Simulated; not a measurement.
# Na2Pd: a closer look at a trial structure, part 3 of 3

Aim: for this structure of Na2Pd, see whether it has a gap, which orbitals make up the states near it and how charge is shared, tighten the relaxation, compute its phonons and see how the gap depends on the functional.

DFT PBE, scalar-relativistic, plane waves, PAW. Earlier steps stand in the parts before.

## Step 6: Linear response at Γ

Input file input.yaml:

```yaml
crystal:
  lattice:
    - [3.1348134089, 0.0, 0.0]
    - [-1.5674067045, 2.7148280482, 0.0]
    - [0.0, 0.0, 7.9446885559]
  atoms:
    - { symbol: Na, position: [0.3333333333, 0.6666666667, 0.2873963497] }
    - { symbol: Na, position: [0.6666666667, 0.3333333333, 0.7126036503] }
    - { symbol: Pd, position: [0.0, 0.0, 0.0] }
basis:
  ecutwfc: 420
kpoints:
  mp_grid: { grid: [18, 18, 6] }
hamiltonian:
  xc: pbe
scf:
  occupations: { method: fermi_dirac, width: 0.15 }
output:
  eigenvalues: true
phonons:
  method: dfpt
  eigenvectors: true
```

Command:

```sh
dft run input.yaml --threads 1 --pin off --max-ram 3072MiB --backend cpu --events-out ev --progress --plain --runs-dir out
```

Output, cut to the lines that bear on the results:

```text
Warning: RAYON_NUM_THREADS=1 ignored (pool sized by the plan → 1); use --threads N
band count auto-derived: 23 (N_el = 36.0; filled up to band 18; 22 by the electrons, moments and atoms)
[...]
Pseudopotentials: kind: paw
Pseudopotential: Na, paw, valence charge 9, recommended cutoff 420 eV (normal), Na.paw
Pseudopotential: Pd, paw, valence charge 18, recommended cutoff 420 eV (normal), Pd.paw
Functional definition: PBE
[...]
Crystal: 3 atoms, lattice volume = 67.613 Å³
[...]
  k mesh reduced under 2 symmetry operations, with k and −k counted as one. Each operation leaves every solved perturbation unchanged. A smaller set is not used because it would not reduce the number of displacements times k-points to solve
  ASR residual: 3.648e-4 → 0.000e0 eV/Å²; symmetrization residual: 6.453e-6 eV/Å²
  ASR residual per site (eV/Å²): 8.29e-5 8.29e-5 3.65e-4
  Γ frequencies (cm⁻¹): 0.00 0.00 0.00 74.52 74.52 86.91 86.91 176.30 177.31
  non-analytic LO–TO correction: not included (Born effective charges unavailable; polar crystals: no LO–TO splitting at Γ)
```

Run time: 5.5 min. Hardware: 1 thread of Arm Neoverse V1, shared host; peak memory 1.8 GiB.

Optical levels at the zone centre, without the three acoustic modes (i: imaginary):

| cm⁻¹ | meV | modes |
| --- | --- | --- |
| 75 | 9.2 | 2 |
| 87 | 10.8 | 2 |
| 176 | 21.9 | 1 |
| 177 | 22.0 | 1 |

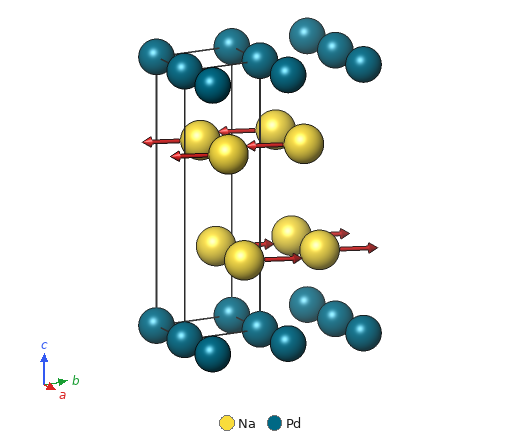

Displacements in the lowest optical mode (75 cm⁻¹), as red arrows in proportion to each atom's move. It is one member of a degenerate level, so its direction within the level is arbitrary.

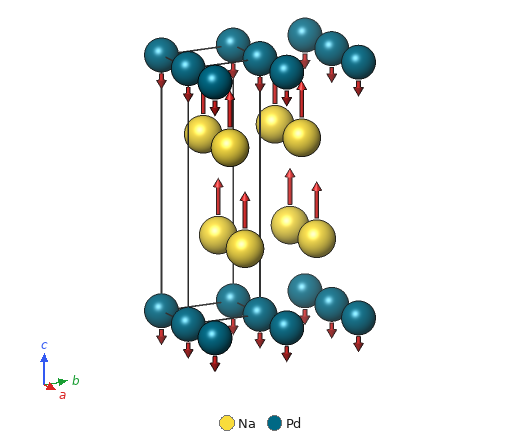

Displacements in the highest mode (177 cm⁻¹), as red arrows in proportion to each atom's move.

## Step 7: Level of theory: r2SCAN

Input file input.yaml:

```yaml
crystal:
  lattice:
    - [3.1308389947, 0.0, 0.0]
    - [-1.5654194974, 2.7113861046, 0.0]
    - [0.0, 0.0, 7.9654484]
  atoms:
    - { symbol: Na, position: [0.3333333333, 0.6666666667, 0.286386] }
    - { symbol: Na, position: [0.6666666667, 0.3333333333, 0.713614] }
    - { symbol: Pd, position: [0.0, 0.0, 0.0] }
basis:
  ecutwfc: 500
kpoints:
  mp_grid: { grid: [18, 18, 6] }
  band_path:
    path:
      - [[0.0, 0.0, 0.0], [0.5, 0.0, 0.0], [0.33333333, 0.33333333, 0.0], [0.0, 0.0, 0.0], [0.0, 0.0, 0.5], [0.5, 0.0, 0.5], [0.33333333, 0.33333333, 0.5], [0.0, 0.0, 0.5]]
      - [[0.5, 0.0, 0.5], [0.5, 0.0, 0.0]]
      - [[0.33333333, 0.33333333, 0.5], [0.33333333, 0.33333333, 0.0]]
    npoints: 14
hamiltonian:
  xc: r2scan
scf:
  occupations: { method: gaussian, width: 0.1 }
  n_extra_bands: 7
output:
  forces: true
  stress: true
  eigenvalues: true
  populations: true
  dos: { projected: true, de: 0.02, nscf_kmesh: { grid: [22, 22, 8] } }
  bader: true
  write_density: true
  write_potential: true
  elf: true
  volumetric_format: npy
```

Command:

```sh
dft run input.yaml --threads 1 --pin off --max-ram 3072MiB --backend cpu --events-out ev --progress --plain --runs-dir out
```

Output:

```text
Warning: RAYON_NUM_THREADS=1 ignored (pool sized by the plan → 1); use --threads N
scf.n_extra_bands = 7 over 18 filled bands (N_el = 36.0): the run solves 25 bands
[... 2 set-up lines as earlier in the session ...]
Pseudopotential: Na, paw, valence charge 9, recommended cutoff 500 eV (meta_gga), Na.paw
Pseudopotential: Pd, paw, valence charge 18, recommended cutoff 500 eV (meta_gga), Pd.paw
Functional definition: r2SCAN
  parameter k0 = 0.174
  parameter k1 = 0.065
  parameter a1 = 4.9479
  exchange = r2scan_x(k0 = k0, k1 = k1, a1 = a1)
  correlation = r2scan_c
Crystal: 3 atoms, lattice volume = 67.618 Å³
Basis set: ecut = 500 eV, 1709 PW (Γ), exchange–correlation on 96×96×240 points (64 copies of the dense FFT grid, shifted against one another)
Bands: 25, of which v1, the nominal top of the filled ones, is band 18 counted from 1 (17 counted from 0)
[... 2 set-up lines as earlier in the session ...]
k-points: 202 of 1944
[... 3 set-up lines as earlier in the session ...]
PAW frozen core: Na, regenerated for the run's functional (the file was generated under x = pbe(κ = 0.804, μ = 0.2195149727645171), c = pbe(β = 0.06672455060314922))
PAW frozen core: Pd, regenerated for the run's functional (the file was generated under x = pbe(κ = 0.804, μ = 0.2195149727645171), c = pbe(β = 0.06672455060314922))
PAW one-centre angular grid: Na, 302 points (default); XC on 339 of its mesh's 2595 points in the sphere
PAW one-centre angular grid: Pd, 590 points (default); XC on 160 Gauss nodes
[... 2 set-up lines as earlier in the session ...]
Functional: x = r2scan, c = r2scan; τ floored in thin density (d = 2e-4 eV/Å³)
SCF iter   1: F=—  HF=-9962.796980 eV  |F-HF|=—  |Δ(HF+E_count)|=         —  Δρ=1.71e-2  dr2=2.91e-1  dr2_τ=1.38e-2  ethr=1.77e-3  ⟨swp⟩=5.3  Hψ=21122  notcnv=0  defer=154
preconditioner: auto → Kerker (q_TF=auto, 2.456 Å⁻¹)  [metal: Δε(μ)=0.021 eV  Ē_g=8.388 eV  σ=0.100 eV  W_gap=0.12  n_scr=24 (ndim 8)  ℏωp=15.6 eV  f_vac=0.000  D(μ)=1.10/eV (n_scr^D=4)]
SCF iter   2: F=—  HF=-9962.781222 eV  |F-HF|=—  |Δ(HF+E_count)|=   1.58e-2  Δρ=6.66e-3  dr2=2.05e-2  dr2_τ=6.11e-3  ethr=8.10e-4  ⟨swp⟩=2.3  Hψ=8221  notcnv=0  defer=377
SCF iter   3: F=—  HF=-9962.781496 eV  |F-HF|=—  |Δ(HF+E_count)|=   2.74e-4  Δρ=3.05e-3  dr2=1.40e-2  dr2_τ=3.58e-4  ethr=5.68e-5  ⟨swp⟩=2.8  Hψ=8278  notcnv=0  defer=377
SCF iter   4: F=—  HF=-9962.780417 eV  |F-HF|=—  |Δ(HF+E_count)|=   1.08e-3  Δρ=8.60e-4  dr2=1.32e-3  dr2_τ=4.43e-5  ethr=3.89e-5  ⟨swp⟩=1.0  Hψ=4673  notcnv=0  defer=377
SCF iter   5: F=—  HF=-9962.780521 eV  |F-HF|=—  |Δ(HF+E_count)|=   1.04e-4  Δρ=4.25e-4  dr2=2.42e-4  dr2_τ=2.85e-6  ethr=3.68e-6  ⟨swp⟩=1.0  Hψ=4675  notcnv=0  defer=377
SCF iter   6: F=—  HF=-9962.780545 eV  |F-HF|=—  |Δ(HF+E_count)|=   2.40e-5  Δρ=1.69e-4  dr2=2.89e-5  dr2_τ=8.57e-7  ethr=6.72e-7  ⟨swp⟩=2.0  Hψ=5872  notcnv=0  defer=377
SCF iter   7: F=—  HF=-9962.780550 eV  |F-HF|=—  |Δ(HF+E_count)|=   4.28e-6  Δρ=5.72e-5  dr2=5.36e-6  dr2_τ=1.41e-7  ethr=8.03e-8  ⟨swp⟩=2.0  Hψ=5963  notcnv=0  defer=375
SCF iter   8: F=—  HF=-9962.780550 eV  |F-HF|=—  |Δ(HF+E_count)|=   4.69e-7  Δρ=1.09e-5  dr2=2.52e-7  dr2_τ=1.48e-9  ethr=1.49e-8  ⟨swp⟩=1.9  Hψ=5648  notcnv=0  defer=375
SCF iter   9: F=-9962.780550 eV  HF=-9962.780550 eV  |F-HF|=8.98e-9  |Δ(HF+E_count)|=   3.10e-8  Δρ=2.32e-6  dr2=1.83e-8  dr2_τ=5.71e-11  ethr=2.78e-10  ⟨swp⟩=12.0  Hψ=31306  notcnv=0
SCF 1 converged in 9 iterations: F = -9962.780550 eV  dr2 = 1.83e-8
NSCF: frozen V_eff on 129 k-points
NSCF: frozen V_eff on 380 k-points
SCF converged after 9 iterations
Free energy (F): -9962.780550 eV
Harris-Foulkes:  -9962.780550 eV  (|F-HF|=8.98e-9)
Internal energy: -9962.774898 eV  (E = F + TS)
E sigma→0 (E₀):  -9962.777724 eV
Entropy (-TS):   -0.005653 eV (-1.884 meV/atom)
Fermi energy:    6.645894 eV
--- Per-component energies (eV) ---
  E_band       = -787.356632
  E_kinetic    = 758.262901
  E_local      = -6299.926029  (includes V_loc(G=0)·N_el)
  E_nonlocal   = 450.878020
  E_hartree    = 2536.302283
  E_xc         = -232.140566
  E_vxc        = -340.917889  (∫ρ·V_xc dr)
  E_paw        = -4308.627838  (= ΣΔE_a)
  E_vpaw       = -455.364626  (= ΣTr[D̂ρ^β])
  E_aug_tail   = 0.000102  (compensation charges beyond the density's cutoff)
  E_vtau       = 27.099975  (kinetic-family band-sum trace: ∫τ·v_τ [+ j·A + Jᵃ·Aᵃ] dr)
  E_ewald      = -2867.019148
  E_core_change = -0.504621  (= ΣΔE_core)
  E_smearing   = -0.005653  (= −TS)
  E_closure    = -0.000000  (closes the sum)
  Σ components = -9962.780550   (vs F -9962.780550, Δ=0.00e0)
--- Forces (eV/Å), atoms counted from 1 ---
  atom   1  Na     0.00000000    -0.00000000    -0.12290468
  atom   2  Na    -0.00000000     0.00000000     0.12290468
  atom   3  Pd     0.00000000     0.00000000     0.00000000
  max |Σ_I F_I| component: 1.73e-18 eV/Å
--- Stress (GPa, compression-positive) ---
       -0.952097      -0.000000       0.000000
       -0.000000      -0.952097       0.000000
        0.000000       0.000000      -1.536217
  P = ⅓ Tr σ = -1.1468 GPa (-11.468 kbar)
--- Band table (eV; the first three rows and the last of 202) ---
  k-point 0: bands = ["-79.1273", "-48.4886", "-48.4882", "-44.0968", "-43.9856", "-43.9856", "-18.8785", "-18.8692", "-18.8692", "-18.8682", "-18.8682", "-18.8574", "1.9077", "3.4921", "4.7848", "4.7848", "5.1314", "5.2100", "5.4408", "5.4408", "11.9357", "13.7454", "21.7107", "21.7107", "21.7906"]
  k-point 1: bands = ["-79.1273", "-48.4887", "-48.4881", "-44.0968", "-43.9856", "-43.9856", "-18.8778", "-18.8691", "-18.8691", "-18.8682", "-18.8682", "-18.8581", "1.9564", "3.4703", "4.4543", "4.7848", "4.7848", "5.4407", "5.4407", "6.0497", "11.1266", "14.6213", "21.3461", "21.7632", "21.7632"]
  k-point 2: bands = ["-79.1273", "-48.4888", "-48.4880", "-44.0968", "-43.9856", "-43.9856", "-18.8763", "-18.8690", "-18.8690", "-18.8683", "-18.8683", "-18.8596", "2.0735", "3.3841", "3.9996", "4.7848", "4.7848", "5.4408", "5.4408", "7.0023", "9.9322", "15.9820", "20.1951", "21.9006", "21.9006"]
  k-point 201: bands = ["-79.1203", "-48.4741", "-48.4741", "-44.0866", "-44.0403", "-44.0403", "-18.9719", "-18.9699", "-18.9695", "-18.9695", "-18.8396", "-18.8396", "4.3822", "4.3822", "4.6691", "4.6691", "4.7769", "9.6014", "10.3555", "10.3870", "10.3870", "11.6682", "11.6682", "13.6477", "15.2136"]
--- Löwdin populations: 3 sites ---
  site symbol       q [e]
     0     Na      8.9128
     1     Na      8.9128
     2     Pd     17.6979
  spilling = 0.013235 (of n_electrons = 36.000000)
--- Bader charges: 3 sites ---
  site symbol  charge [e]  shift [e] shared [e]
     0     Na      0.6255     0.0000     0.4426
     1     Na      0.6255     0.0000     0.4426
     2     Pd     -0.8852     0.0000    -0.8852
  maxima off the nuclei: 9, with 0.3659 electrons
  on the straight line to a nucleus their density falls by 1.0e-3 to 5.4e-3 of itself; PAW files or a low cutoff
  can make one that falls by little (a run on other files and one at a higher cutoff tell): if they did, read the shared
  charge, to which what the maxima have on the atom's side is counted
  estimated error of the sums over rays = 8.1e-4 e
```

It took 1.9 min on 1 thread of Arm Neoverse V1, shared host; peak memory 0.82 GiB.

By site:

| atom | Löwdin electrons |
| --- | --- |
| Na1 | 8.91 |
| Na2 | 8.91 |
| Pd3 | 17.70 |

The Löwdin counts miss 0.48 of the 36 electrons, which the atomic orbitals do not span, so they are no charges.

bands.tsv at the labelled points (eV, zero at the Fermi level; the bands nearest the Fermi level):

```tsv
point	band 14	band 15	band 16	band 17	band 18	band 19	band 20	band 21
Γ	-3.15	-1.86	-1.86	-1.51	-1.44	-1.21	-1.21	5.29
M	-2.77	-1.97	-1.49	-0.40	1.05	1.92	3.09	3.46
K	-2.26	-1.98	-1.98	-1.88	3.01	3.53	3.53	4.28
Γ	-3.15	-1.86	-1.86	-1.51	-1.44	-1.21	-1.21	5.29
A	-3.35	-2.78	-1.86	-1.86	-1.21	-1.21	0.98	2.57
L	-2.77	-1.95	-1.49	-0.40	1.23	1.76	2.49	3.17
H	-2.26	-1.98	-1.98	-1.87	2.96	3.71	3.74	3.74
A	-3.35	-2.78	-1.86	-1.86	-1.21	-1.21	0.98	2.57
L	-2.77	-1.95	-1.49	-0.40	1.23	1.76	2.49	3.17
M	-2.77	-1.97	-1.49	-0.40	1.05	1.92	3.09	3.46
H	-2.26	-1.98	-1.98	-1.87	2.96	3.71	3.74	3.74
K	-2.26	-1.98	-1.98	-1.88	3.01	3.53	3.53	4.28
```

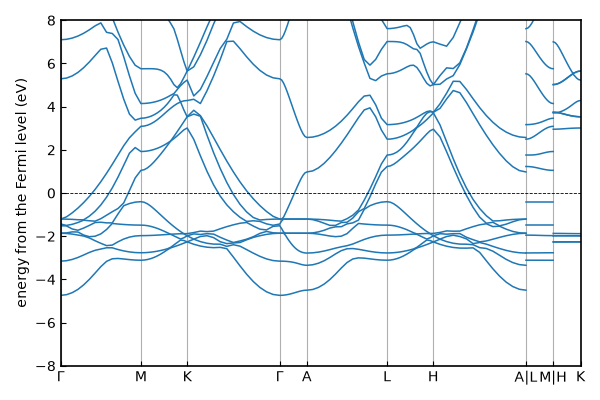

Bands along the path. Deeper bands lie below the window drawn.

States per cell in windows of 1 eV, from dos.tsv and pdos.tsv (zero at the Fermi level):

```
from  to  total  Na 3s  Pd 4d
  -4  -3   0.68   0.35   0.26
  -3  -2   4.80   0.56   4.14
  -2  -1   4.94   0.31   4.47
  -1   0   1.39   0.42   0.80
   0   1   0.98   0.53   0.15
   1   2   1.10   0.48   0.07
   2   3   0.98   0.25   0.03
   3   4   1.33   0.21   0.02
   4   5   1.11   0.08   0.01
   5   6   1.35   0.07   0.01
```

Below -4 eV lie 24 or so more states.

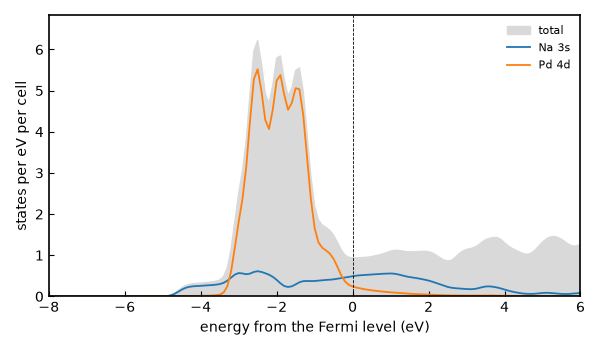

Total and projected density of states, smoothed over about 0.40 eV.

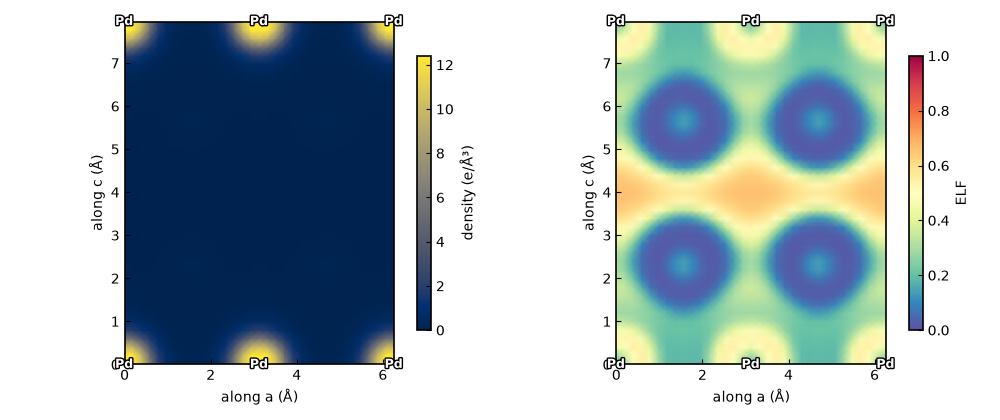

Density (left) and ELF (right) in a lattice plane of the grid's cell (edges 3.13 and 7.97 Å, at 0.000 of the third edge), which holds Pd. Only atoms in the plane are labelled; the density scale stops at 12.41 e/Å³. Both are smooth fields of the valence electrons: close to the nuclei they are not physical.

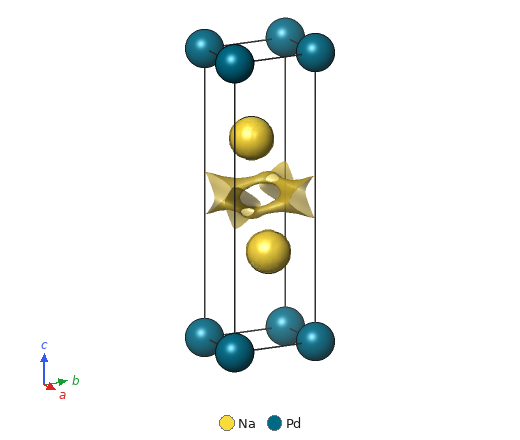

Surface of ELF = 0.60, drawn in one cell.

Outside the cores ELF peaks at 0.66 between the atoms, 2.5 Å from Na.

## Step 8: The levels side by side

| level | gap (eV) | pressure (GPa) | CPU time | against the first |
| --- | --- | --- | --- | --- |
| PBE | 0.00 | 0.0 | 57 s | × 1 |
| r2SCAN | 0.00 | -1.1 | 1.9 min | × 2 |

All at the geometry relaxed with the first.

## Step 9: Outcome

The summary covers parts 1 to 3.

```
                          quantity                 value
                               gap          none (metal)
         states at the Fermi level  1.02 per eV per cell
                     Bader charges  Na +0.45, Pd -0.87 e
                optical modes at Γ        75 to 177 cm⁻¹
                      gap (r2SCAN)          none (metal)
states at the Fermi level (r2SCAN)  0.93 per eV per cell
```

**Reading.** Bands cross the Fermi level: a metal at this level of theory. Of the projected weight within 0.25 eV of the Fermi level, the largest part is Na 3s (64 %) and Pd 4d (36 %). The projections leave out shells that the potentials don't hold, such as empty d states. Charge transfer between the atoms is moderate (Bader charges up to 0.9 e). No zone-centre mode is imaginary. That tests stability at Γ alone. All levels find a metal. At this fixed cell r2SCAN gives -1.1 GPa, so it would relax to a smaller volume. r2SCAN cost 2 times the CPU time of PBE on a shared host. In a metal such response values depend on mesh and smearing, which were not converged here.
